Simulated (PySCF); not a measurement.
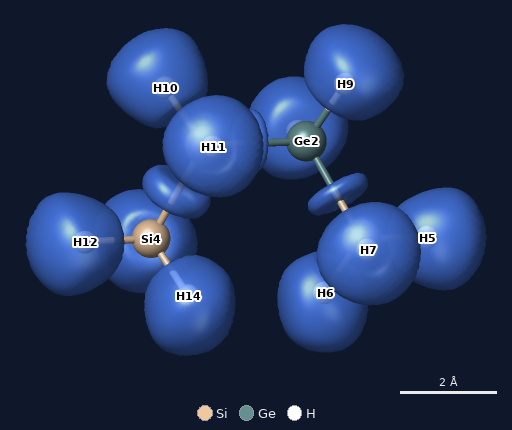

Figure 1: GeH₁₀Si₃. Isosurface of the electron localisation function at 0.85 (blue), seen across its widest extent. Core shells and regions of very low density are left out.

Geometry: PBE0-D3(BJ)/def2-SVP.

The calculation used CAM-B3LYP/def2-SVPD, SCF density, gas phase in PySCF 2.14.0.

Input file:

```
{"job": {"kind": "uv", "xc": "CAM-B3LYP", "basis": "def2-SVPD", "ip": false, "nstates": 15}, "charge": 0, "multiplicity": 1}
Si     2.110213     1.014422    -0.364230
Ge    -0.196435     1.433396    -0.785610
Si    -1.523568     0.081897     0.663633
Si    -0.840598    -2.153224     0.475726
H      2.981458     1.866117    -1.229959
H      2.409962    -0.424668    -0.638647
H      2.419999     1.300455     1.070110
H     -0.525954     1.079618    -2.250748
H     -0.517195     2.927416    -0.575719
H     -2.975673     0.208054     0.321948
H     -1.323659     0.544263     2.073821
H     -1.684258    -3.053840     1.320002
H     -0.939329    -2.593769    -0.950186
H      0.585616    -2.273936     0.913071
```

Run with:

```sh
OMP_NUM_THREADS=1 python probes_run.py task.json out
```

### Identify the bonds, lone pairs and shells in this picture.

At this value the surface marks out two regions between bonded Ge–Si atoms (shared pairs), one region between bonded Si–Si atoms (shared pairs) and ten regions around hydrogen nuclei.

Values along some short contacts:
Si–Si (2.34 Å): the ELF peaks at about 1 between the atoms: a shared electron pair. Si–Ge (2.38 Å): the ELF peaks at about 0.95 between the atoms, as expected for localised, covalent bonding.

Timing: the TDDFT CAM-B3LYP/def2-SVPD run behind this (14 atoms in its input) took 1.9 min (wall time) on one thread of Intel Xeon at 2.5 GHz, with a peak memory of 0.92 GiB. The host was shared with other jobs.
